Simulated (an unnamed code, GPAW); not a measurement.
# Polarising 1T-VSSe monolayer with a field along the normal

The dipole of the cell at several fields, atoms fixed. What does the strongest field give, and what length does the slope stand for?

How it was computed: GPAW 26.7.0, plane waves (400 eV), PAW setups, PBE, 12×12 mesh, a dipole layer in the vacuum; geometry relaxed without an applied field with the unnamed code. The cell's area is 9.29 Å², and e/ε0 = 180.95 V Å.

Results, with one row withheld:

| field (V/Å) | dipole (e Å) |
| --- | --- |
| −0.2 | −0.0782 |
| −0.1 | −0.0517 |
| −0.05 | −0.0384 |
| 0.05 | −0.0118 |
| 0.1 | 0.0015 |
| 0.2 | 0.0281 |
| 0.3 | ? |

To predict: What is the dipole at 0.3 V/Å?

Worked answer. A line through the 6 points has the slope α = 0.266 e Å per V/Å and the intercept p₀ = −0.0251 e Å (r.m.s. residual 2.7e−05). At 0.3 V/Å it gives p = −0.0251 + 0.266 × 0.3 = 0.0547 e Å; the run gives 0.0548 e Å, so the response stays linear to 0.1 % of the induced part. Dividing by ε0 and the area: α/(ε0 A) = 0.266 × 180.95 / 9.29 = 5.18 Å, against 3.03 Å between the outer nuclei.

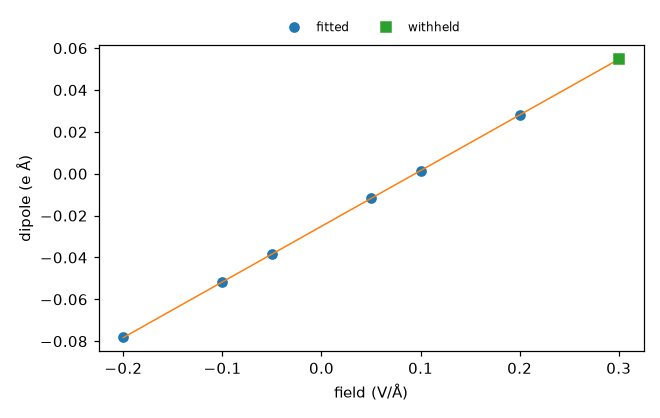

The line and the withheld run.

**Limits.** This is the electronic response alone; ions that move would add to it in polar layers. Spin-polarised runs started from parallel moments; another order may lie lower.

Wall times in the study that this comes from, which may hold more runs than are used here (PBE, spin-polarised, VSeS, 3 atoms), on shared hosts:

| program | run | k-mesh | cutoff | hardware | runs | wall time |
| --- | --- | --- | --- | --- | --- | --- |
| unnamed code | cell relaxation | 12×12×1 | 420 eV | 4 threads of AMD EPYC 7R13 (Zen 3) | 1 | 25 s |
